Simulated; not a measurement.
# Quasiparticle gap of GaSi2P (zincblende [110] superlattice) (Pm)

How far does one-shot GW move the PBEsol gap of GaSi2P (zincblende [110] superlattice) (Pm)?

Program: an electronic-structure code. Level of theory: PBEsol, then G0W0 on it, plane waves, PAW. Results are calculated unless marked as measured.

The structure was built from a prototype and need not be the compound's stable phase.

**1. Set-up**

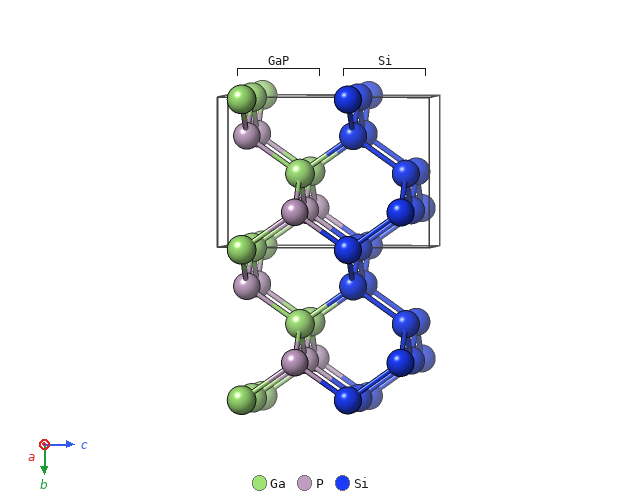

The cell as given, from the side, with the c axis across the page (gallium green, phosphorus pink, silicon blue). 2×2×1 cells are drawn. Some periodic images of atoms are drawn too.

The start is a generated structure, not a measured one.

The logs state that the PAW files were generated under PBE.

**2. Relaxation**

The structure is relaxed first.

This step: DFT, PBEsol, plane waves, PAW; PAW set soft_1.

input.yaml

```yaml
crystal:
  lattice:
    - [3.8458194326, 0.0, 0.0]
    - [0.0, 5.43881, 0.0]
    - [0.0, 0.0, 7.6916743988]
  atoms:
    - { symbol: Ga, position: [0.0, 0.0, 0.1244626607] }
    - { symbol: P, position: [0.5, 0.25, 0.1244626607] }
    - { symbol: Ga, position: [0.5, 0.5, 0.3755373393] }
    - { symbol: P, position: [0.0, 0.75, 0.3755373393] }
    - { symbol: Si, position: [0.0, 0.0, 0.626612018] }
    - { symbol: Si, position: [0.5, 0.25, 0.626612018] }
    - { symbol: Si, position: [0.5, 0.5, 0.8755373393] }
    - { symbol: Si, position: [0.0, 0.75, 0.8755373393] }
kpoints:
  mp_grid: { grid: [6, 4, 4] }
hamiltonian:
  xc: pbesol
  pseudopotentials: { kind: paw, paw: { folder: soft_1 }, xc_functional: pbe }
scf:
  occupations: { method: fermi_dirac, width: 0.02 }
relax:
  f_tol: 0.015
  max_steps: 100
  cell: {}
```

Launch:

```sh
$ dft run input.yaml --threads 32 --pin off --max-ram 82944MiB --backend cuda --events-out ev --progress --plain --runs-dir out --devices 1 --max-vram 78GiB
```

Numbers of over 12 decimals in the logs are rounded to 6 here.

The program printed:

```text
The last accepted step is kept in <dir> (removed where the run ends without a failure and the disk answers)
GPUs: using 1 of 1 available (devices: 1).
Engine: dft, aarch64-unknown-linux-gnu
Pseudopotentials: kind: paw
Pseudopotential: Ga, paw, valence charge 13, recommended cutoff 420 eV (normal), soft_1/Ga.paw
Pseudopotential: P, paw, valence charge 5, recommended cutoff 420 eV (normal), soft_1/P.paw
Pseudopotential: Si, paw, valence charge 4, recommended cutoff 420 eV (normal), soft_1/Si.paw
Functional definition: PBEsol
  exchange = pbesol_x
  correlation = pbesol_c
[...]
Crystal: 8 atoms, lattice volume = 160.884 Å³
Basis set: ecut = 420 eV, 3123 PW (Γ), exchange–correlation on 54×80×108 points (8 copies of the dense FFT grid, shifted against one another)
Bands: 34, of which v1, the nominal top of the filled ones, is band 26 counted from 1 (25 counted from 0)
Symmetry: 2 space group operations
Space group: Pm (ITA 6), of the structure as read, at distance tolerance 5.4e-5 Å
k-points: 40 of 96 (time reversal used)
Non-local potential: Ga, projectors of the file, l = 0: 2, l = 1: 2, l = 2: 3, l = 3: 1
Non-local potential: P, projectors of the file, l = 0: 2, l = 1: 2, l = 2: 1
Non-local potential: Si, projectors of the file, l = 0: 2, l = 1: 2, l = 2: 1
PAW form: soft (Blöchl's): semilocal exchange-correlation on the pseudo side does not see the compensation charge
PAW frozen core: Ga, regenerated for the run's functional, and the local potential with it (the file was generated under x = pbe(κ = 0.804, μ = 0.219515), c = pbe(β = 0.066725))
PAW frozen core: P, regenerated for the run's functional, and the local potential with it (the file was generated under x = pbe(κ = 0.804, μ = 0.219515), c = pbe(β = 0.066725))
PAW frozen core: Si, regenerated for the run's functional, and the local potential with it (the file was generated under x = pbe(κ = 0.804, μ = 0.219515), c = pbe(β = 0.066725))
PAW one-centre angular grid: Ga, 590 points (default); XC on 64 Gauss nodes
PAW one-centre angular grid: P, 110 points (default); XC on 64 Gauss nodes
PAW one-centre angular grid: Si, 110 points (default); XC on 64 Gauss nodes
Initial density: superposition of atomic densities (chi_scale 0.1, normalization cell, long waves kept (reshape's long-wave potential 0.06 eV rms))
Initial wavefunctions: pseudopotential atomic-orbital guess
[...]
Functional: x = pbesol(κ = 0.804, μ = 0.123457), c = pbesol(β = 0.046)
SCF iter   1: F=—  HF=-11454.583422 eV  |F-HF|=—  |Δ(HF+E_count)|=         —  Δρ=4.51e-2  dr2=3.06e0  ethr=3.10e-3  ⟨swp⟩=9.0  Hψ=7579  notcnv=0
preconditioner: auto → Resta (q_TF=auto, 2.260 Å⁻¹)  ε∞=4.2  [insulator: Δε(μ)=1.045 eV  Ē_g=11.717 eV  σ=0.020 eV  W_gap=1.00  n_scr=32 (ndim 8)  ℏωp=21.1 eV  f_vac=0.000  D(μ)=0.00/eV (n_scr^D=0)  ε∞_Penn≈4.2]
SCF iter   2: F=—  HF=-11453.988614 eV  |F-HF|=—  |Δ(HF+E_count)|=   5.95e-1  Δρ=2.59e-2  dr2=9.26e-1  ethr=3.10e-3  ⟨swp⟩=3.1  Hψ=2161  notcnv=0  defer=80
[...]
SCF iter   9: F=-11453.756486 eV  HF=-11453.756486 eV  |F-HF|=1.25e-7  |Δ(HF+E_count)|=   7.78e-8  Δρ=6.15e-6  dr2=4.14e-8  ethr=1.17e-10  ⟨swp⟩=5.0  Hψ=5190  notcnv=0
SCF 1 converged in 9 iterations: F = -11453.756486 eV  dr2 = 4.14e-8
  greatest PAW one-centre occupation: 0.994 electrons in one spin orbital (limit 2), on the Ga atom at site 2 (counted from 0), in its partial waves of l = 2
relax step   1: F+E_penalty+E_count = -11453.75648571 eV  Δ(F+E_penalty+E_count) = +0.000e0 eV  max|allowed force component| = 7.367e-1 eV/Å  Δτ_max = 0.0000 Å  P = -0.160 GPa  Ω = 160.884 Å³  (9 SCF iters, dr2 threshold 1.00e-7 eV, accepted)
[...]
relax step   2: F+E_penalty+E_count = -11453.86954685 eV  Δ(F+E_penalty+E_count) = -1.131e-1 eV  max|allowed force component| = 3.124e-1 eV/Å  Δτ_max = 0.0847 Å  P = -0.137 GPa  Ω = 160.654 Å³  energy of the carried Pulay correction = +1.734e-5 eV  (6 SCF iters, dr2 threshold 8.00e-7 eV, accepted)
[...]
relax step   3: F+E_penalty+E_count = -11453.88297049 eV  Δ(F+E_penalty+E_count) = -1.342e-2 eV  max|allowed force component| = 3.147e-2 eV/Å  Δτ_max = 0.0157 Å  P = +0.043 GPa  Ω = 160.455 Å³  energy of the carried Pulay correction = +3.237e-5 eV  (5 SCF iters, dr2 threshold 8.00e-7 eV, accepted)
[...]
relax step   4: F+E_penalty+E_count = -11453.88376827 eV  Δ(F+E_penalty+E_count) = -7.978e-4 eV  max|allowed force component| = 1.531e-2 eV/Å  Δτ_max = 0.0074 Å  P = -0.010 GPa  Ω = 160.561 Å³  energy of the carried Pulay correction = +2.437e-5 eV  (5 SCF iters, dr2 threshold 6.19e-8 eV, accepted)
[...]
relax step   5: F+E_penalty+E_count = -11453.88390923 eV  Δ(F+E_penalty+E_count) = -1.410e-4 eV  max|allowed force component| = 2.619e-3 eV/Å  Δτ_max = 0.0043 Å  P = +0.006 GPa  Ω = 160.527 Å³  energy of the carried Pulay correction = +2.693e-5 eV  (6 SCF iters, dr2 threshold 1.46e-8 eV, accepted)
[...]
relax step   6: F+E_penalty+E_count = -11453.88387912 eV  Δ(F+E_penalty+E_count) = +3.012e-5 eV  max|allowed force component| = 2.604e-3 eV/Å  Δτ_max = 0.0000 Å  P = +0.006 GPa  Ω = 160.527 Å³  stress off target by 2.31e-2 GPa  SCF on the basis re-selected at this cell (its energy is not comparable with the rows above)  (6 SCF iters)
basis re-selected at this cell: Δ(F+E_penalty+E_count) = +3.012e-5 eV, ΔP = +0.000 GPa vs the last step (what re-selecting the basis moved, of the pressure what is left beyond the Pulay correction that the steps carried, after the strain that the cell walked since its last selection, with what the two solves' SCF thresholds leave and, on support functions, any second-order correction that the steps lacked; it is no m [...]
SCF converged after 6 iterations
Free energy (F): -11453.883879 eV
Harris-Foulkes:  -11453.883879 eV  (|F-HF|=9.09e-12)
Internal energy: -11453.883879 eV  (E = F + TS)
E sigma→0 (E₀):  -11453.883879 eV
Fermi energy:    7.138386 eV
--- Per-component energies (eV) ---
  E_band       = -111.464216
  E_kinetic    = 524.222353
  E_local      = -4167.417874  (includes V_loc(G=0)·N_el)
  E_nonlocal   = -27.966749
  E_hartree    = 2410.219523
  E_xc         = -494.193468
  E_vxc        = -426.148123  (∫ρ·V_xc dr)
  E_paw        = -6980.713016  (= ΣΔE_a)
  E_vpaw       = -834.592332  (= ΣTr[D̂ρ^β])
  E_aug_tail   = -0.000261  (compensation charges beyond the density's cutoff)
  E_ewald      = -2719.978781
  E_core_change = 1.944393  (= ΣΔE_core)
  E_smearing   = -0.000000  (= −TS)
  E_closure    = -0.000000  (closes the sum)
  Σ components = -11453.883879   (vs F -11453.883879, Δ=0.00e0)
--- Forces (eV/Å), atoms counted from 1 ---
  atom   1  Ga     0.00000000    -0.00055650    -0.00259269
  atom   2  P      0.00000000    -0.00010583     0.00185595
  atom   3  Ga     0.00000000    -0.00054311     0.00260408
  atom   4  P      0.00000000    -0.00008845    -0.00186566
  atom   5  Si     0.00000000    -0.00033860    -0.00007169
  atom   6  Si     0.00000000     0.00097806    -0.00012072
  atom   7  Si     0.00000000    -0.00032122     0.00003654
  atom   8  Si     0.00000000     0.00097580     0.00015422
  max |Σ_I F_I| component: 1.55e-7 eV/Å
--- Stress (GPa, compression-positive) ---
        0.023142       0.000000       0.000000
        0.000000       0.009451       0.000055
        0.000000       0.000055      -0.014578
  P = ⅓ Tr σ = 0.0060 GPa (0.060 kbar)
--- Band table (eV; the first three rows and the last of 40) ---
  k-point 0: bands = [... 22 lower, 5.3997, 6.6078, 6.7042, 6.7380, 7.5830, 7.7250, 8.8208, 9.4865, ... 4 higher]
  k-point 1: bands = [... 22 lower, 5.5512, 5.8863, 6.2223, 6.6647, 7.7429, 8.7400, 8.7713, 9.5309, ... 4 higher]
  k-point 2: bands = [... 22 lower, 5.0133, 5.3671, 6.2442, 6.5046, 7.9197, 8.4114, 9.6423, 9.7575, ... 4 higher]
  k-point 39: bands = [... 22 lower, 4.4324, 4.4324, 4.7441, 4.7441, 9.6459, 9.6459, 9.9373, 9.9373, ... 4 higher]
--- Relaxed structure (5 steps of the walk, 5 accepted, 1 SCFs on fresh bases) ---
  F+E_penalty+E_count = -11453.88387912 eV   max|allowed force component| = 2.604e-3 eV/Å   (the final SCF, on the basis selected at the relaxed cell)
  cell:  # Å, volume = 160.5274 Å³
    - [3.842155, 0.0, 0.0]
    - [0.0, 5.437517, -2.78341745298679e-6]
    - [0.0, -3.936364896790216e-6, 7.683759]
  atoms:
    - { symbol: Ga, position: [0.0, 0.010550, 0.119568] }
    - { symbol: P, position: [0.5, 0.265858, 0.126307] }
    - { symbol: Ga, position: [0.5, 0.510550, 0.381507] }
    - { symbol: P, position: [0.0, 0.765858, 0.374768] }
    - { symbol: Si, position: [0.0, -0.012435, 0.625188] }
    - { symbol: Si, position: [0.5, 0.236027, 0.627519] }
    - { symbol: Si, position: [0.5, 0.487564, 0.875887] }
    - { symbol: Si, position: [0.0, 0.736027, 0.873555] }
```

Elapsed: 3.1 s, on 1 × NVIDIA GB200 (shared by 2 runs) with 32 threads of Arm Neoverse V2, shared host; peak memory 1.1 GiB.

Relaxation path:

```csv
step,energy less that of the first step (eV),largest force component (eV/Å),pressure (GPa),volume (Å³)
1,0.0000,0.7367,-0.16,160.88
2,-0.1131,0.3124,-0.14,160.65
3,-0.1265,0.0315,0.04,160.46
4,-0.1273,0.0153,-0.01,160.56
5,-0.1274,0.0026,0.01,160.53
6*,-0.1274,0.0026,0.01,160.53
```

Relaxation steps marked * repeat the geometry before them on a plane-wave basis chosen anew for their cell, so energy and pressure can jump there.

The run keeps the 2 symmetry operations that it works with, so distortions that break them were not tested.

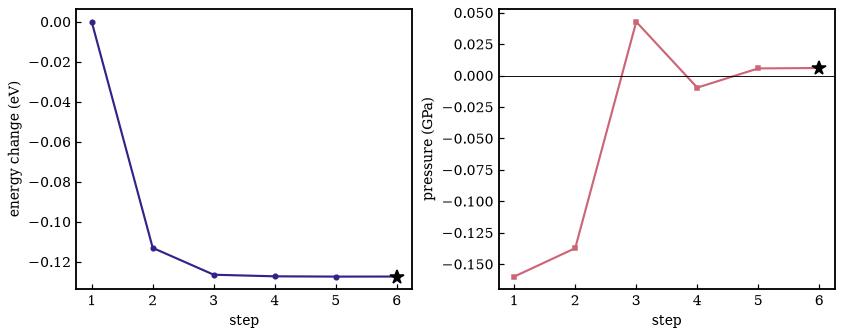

Energy and pressure along the relaxation. Stars mark steps on a basis chosen anew.

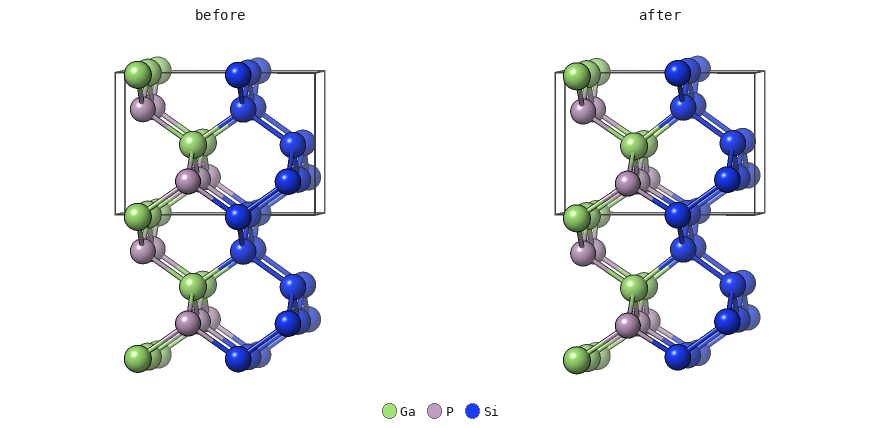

The structure before and after the relaxation, drawn at the same scale.

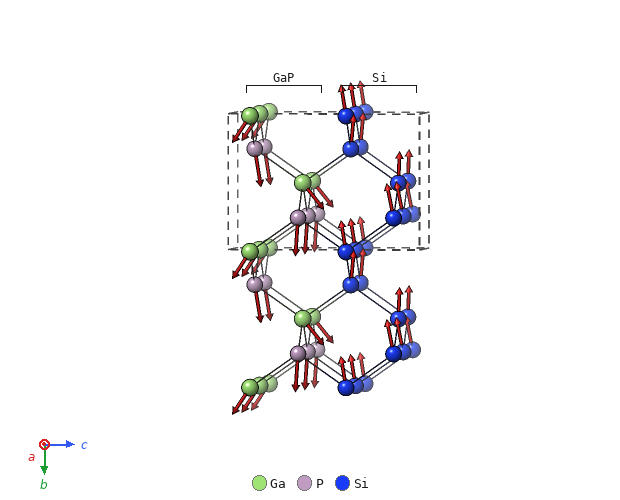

Displacements in the relaxation, exaggerated, measured against the changing cell; the longest in the cell stands for 0.09 Å. 2×2×1 cells are drawn. Some periodic images of atoms are drawn too.

```csv
cell as run,before,after,change
a (Å),3.846,3.842,-0.1 %
b (Å),5.439,5.438,-0.0 %
c (Å),7.692,7.684,-0.1 %
volume (Å³/atom),20.11,20.07,-0.2 %
```

The atoms that moved most (Å, as changes of fractional coordinates times the final cell):

```csv
atom,dx,dy,dz,length
P2,0.000,0.086,0.014,0.087
P4,0.000,0.086,-0.006,0.086
Si8,0.000,-0.076,-0.015,0.077
Si6,0.000,-0.076,0.007,0.076
Ga3,0.000,0.057,0.046,0.073
Ga1,0.000,0.057,-0.038,0.069
Si5,0.000,-0.068,-0.011,0.068
Si7,0.000,-0.068,0.003,0.068
```

The program's warnings for this run: band table not solved further.

**3. The PBEsol band structure**

Levels along a band path and on the mesh show where this functional puts the band edges.

input.yaml

```yaml
crystal:
  lattice:
    - [3.8421553024, 0.0, 0.0]
    - [0.0, 5.4375168448, -2.7834e-06]
    - [0.0, -3.9364e-06, 7.6837588716]
  atoms:
    - { symbol: Ga, position: [0.0, 0.0105503467, 0.1195680423] }
    - { symbol: P, position: [0.5, 0.265858019, 0.1263065394] }
    - { symbol: Ga, position: [0.5, 0.5105504621, 0.3815065334] }
    - { symbol: P, position: [0.0, 0.7658579839, 0.3747682615] }
    - { symbol: Si, position: [0.0, -0.0124352107, 0.625188481] }
    - { symbol: Si, position: [0.5, 0.2360271271, 0.6275191079] }
    - { symbol: Si, position: [0.5, 0.4875643784, 0.8758866051] }
    - { symbol: Si, position: [0.0, 0.7360268935, 0.873555144] }
kpoints:
  mp_grid: { grid: [6, 4, 4] }
  band_path:
    path:
      - [0.0, 0.0, 0.0]
      - [-0.5, 0.0, 0.0]
      - [-0.5, 0.0, 0.5]
      - [0.0, 0.0, 0.5]
      - [0.0, 0.0, 0.0]
      - [0.0, -0.5, 0.5]
      - [-0.5, -0.5, 0.5]
      - [-0.5, 0.0, 0.0]
      - [-0.5, -0.5, 0.0]
      - [0.0, -0.5, 0.0]
      - [0.0, 0.0, 0.0]
    npoints: 10
hamiltonian:
  xc: pbesol
  pseudopotentials: { kind: paw, paw: { folder: soft_1 }, xc_functional: pbe }
scf:
  occupations: { method: fermi_dirac, width: 0.02 }
  n_extra_bands: 6
output:
  eigenvalues: true
  forces: true
  stress: true
```

The program printed:

```text
Warning: the atoms were moved onto the symmetric positions of the space group found under crystal.symmetry.tolerance 1.0e-5 (fractional; no operation is sought that the atoms, as they stand in a round, miss by more than twice it, and no atom is moved by as much as it), and the run uses the moved positions. Before a round's move an operation carried an atom to 3.85e-6 Å from where it should land, the largest such dist [...]
[...]
GPUs: using 1 of 1 available (devices: 1).
[...]
device memory: the entry about to start is reckoned to put 3.2 GiB on a device that reports 113.6 GiB free (of which the cap on the GPU budget leaves the run 78.0 GiB)
GPU FFT provider: cuFFT
GPU libraries: cuBLAS 13.8.1, cuFFT 12.4.0, cuSOLVER 12.3.2
GPU matrix products: emulated (plane waves: as basis.precision tells), large ones in fixed point in workspaces of 1.00 GiB
Crystal: 8 atoms, lattice volume = 160.527 Å³
Basis set: ecut = 420 eV, 3115 PW (Γ), exchange–correlation on 54×80×108 points (8 copies of the dense FFT grid, shifted against one another)
Bands: 32, of which v1, the nominal top of the filled ones, is band 26 counted from 1 (25 counted from 0)
Symmetry: 4 space group operations
[...]
k-points: 36 of 96 (time reversal used)
[...]
GPU buffer pool allocated for 58320 grid points (all kernels)
GPU transforms: local potential and band sums: pruned to the plane-wave sphere, on 25×40×54
[...]
SCF iter   1: F=—  HF=-11454.711657 eV  |F-HF|=—  |Δ(HF+E_count)|=         —  Δρ=4.52e-2  dr2=3.08e0  ethr=3.10e-3  ⟨swp⟩=8.9  Hψ=6550  notcnv=0
[...]
SCF iter   8: F=-11453.883879 eV  HF=-11453.883879 eV  |F-HF|=3.59e-8  |Δ(HF+E_count)|=   1.11e-6  Δρ=5.38e-6  dr2=3.74e-8  ethr=1.92e-10  ⟨swp⟩=15.0  Hψ=6346  notcnv=0
SCF 1 converged in 8 iterations: F = -11453.883879 eV  dr2 = 3.74e-8
[...]
NSCF: frozen V_eff on 101 k-points, pencils in batches of 32, up to order 144
SCF converged after 8 iterations
Free energy (F): -11453.883879 eV
[...]
Internal energy: -11453.883879 eV  (E = F + TS)
E sigma→0 (E₀):  -11453.883879 eV
Fermi energy:    7.138370 eV
[...]
--- Forces (eV/Å), atoms counted from 1 ---
  atom   1  Ga    -0.00000000    -0.00054783    -0.00261128
  atom   2  P      0.00000000    -0.00010677     0.00186355
  atom   3  Ga    -0.00000000    -0.00054783     0.00261128
  atom   4  P      0.00000000    -0.00010677    -0.00186355
  atom   5  Si    -0.00000000    -0.00030775    -0.00002986
  atom   6  Si     0.00000000     0.00098361    -0.00013235
  atom   7  Si    -0.00000000    -0.00030775     0.00002986
  atom   8  Si    -0.00000000     0.00098361     0.00013235
  max |Σ_I F_I| component: 4.25e-5 eV/Å
--- Stress (GPa, compression-positive) ---
        0.023261      -0.000000      -0.000000
       -0.000000       0.009589       0.000000
       -0.000000       0.000000      -0.014428
  P = ⅓ Tr σ = 0.0061 GPa (0.061 kbar)
--- Band table (eV; the first three rows and the last of 36) ---
  k-point 0: bands = [... 22 lower, 5.3998, 6.6078, 6.7042, 6.7380, 7.5829, 7.7250, 8.8208, 9.4865, ... 2 higher]
  k-point 1: bands = [... 22 lower, 5.5512, 5.8863, 6.2223, 6.6647, 7.7428, 8.7400, 8.7712, 9.5309, ... 2 higher]
  k-point 2: bands = [... 22 lower, 5.0133, 5.3671, 6.2442, 6.5046, 7.9197, 8.4114, 9.6423, 9.7575, ... 2 higher]
  k-point 35: bands = [... 22 lower, 4.4324, 4.4324, 4.7441, 4.7441, 9.6459, 9.6459, 9.9373, 9.9373, ... 2 higher]
```

The job ended after 1.7 s (1 × NVIDIA GB200 (shared by 2 runs) with 32 threads; peak memory 1 GiB; 5 s of CPU time).

Reading the cycles: dr2 is the Hartree energy of the density residual (eV), the measure of convergence; HF is the Harris–Foulkes estimate of the energy, which meets the free energy F at convergence.

Numbers from this step:

| Item | Value |
| --- | --- |
| pressure | 0.006141 GPa |
| filled bands | 26 |
| gap | 0.7755 eV |
| valence top at | Γ |
| conduction bottom at | k = (0.000, -0.150, 0.000) |
| least direct gap | 0.8450 eV |

Over mesh and path the gap is 0.775 eV, from k = Γ to k = (0.000, -0.150, 0.000). The least direct gap found is 0.845 eV, at k = Γ. On the 6×4×4 mesh alone the same run gives 0.822 eV, so that mesh misses an edge of PBEsol: 0.822 − 0.775 = +0.047 eV. The program's warnings for this run: structure snapped to symmetry.

The electronic bands at the labelled points (eV, zero at the top of the highest nominally filled band):

```csv
point,band 23,band 24,band 25,band 26,band 27,band 28,band 29,band 30
Γ,-1.34,-0.13,-0.03,0.00,0.84,0.99,2.08,2.75
Z,-2.95,-2.95,-1.13,-1.13,0.83,0.83,0.98,0.98
D,-2.86,-2.86,-2.38,-2.38,2.03,2.03,2.08,2.08
B,-1.72,-1.37,-0.49,-0.23,1.18,1.67,2.90,3.02
Γ,-1.34,-0.13,-0.03,0.00,0.84,0.99,2.08,2.75
A,-1.59,-1.59,-1.32,-1.32,1.88,1.88,2.66,2.66
E,-2.31,-2.31,-1.99,-1.99,2.91,2.91,3.20,3.20
Z,-2.95,-2.95,-1.13,-1.13,0.83,0.83,0.98,0.98
C2,-1.23,-1.23,-1.21,-1.21,1.41,1.41,3.54,3.54
Y2,-1.15,-1.15,-0.90,-0.90,1.03,1.03,1.71,1.71
Γ,-1.34,-0.13,-0.03,0.00,0.84,0.99,2.08,2.75
```

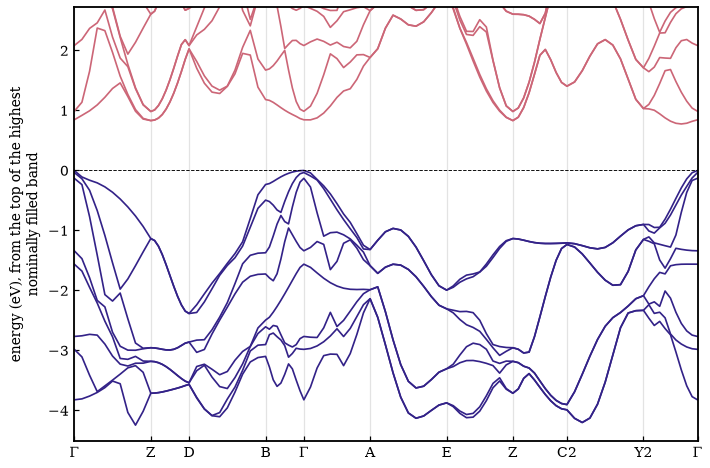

Electronic bands along the path; lines of filled and empty bands in two colours.

[end of part 1 of 2]

[Paths, hosts, dates, memory and timing lines, banners, echoed tables and standing remarks are left out of the program output.]

[Logs are printed without paths, hosts, clocks, repeated set-up lines and the standing remarks that a program may print on its own settings, such as how far it seeks lower states.]

[Runs of the session that timed out or met a known fault of the program may be left out.]

[Cells called generated may have been cut or substituted from an entry of the Crystallography Open Database or the Materials Project.]

[Hosts, paths, dates, database ids (printed as entryN), source tags and the programs' standing remarks are cut or masked in the printed files.]

[Where an RPA ε∞ is given, it is that of the G0W0 mesh and is not shown converged in it. Names of k-points follow the symmetry that the program found, which can be lower than the space group named. Band edges on a path are those of the sampled points; other points can move an edge, and change direct to indirect where valleys lie close.]

[Hybrid gaps are those of their k-mesh and are not shown converged in it.]
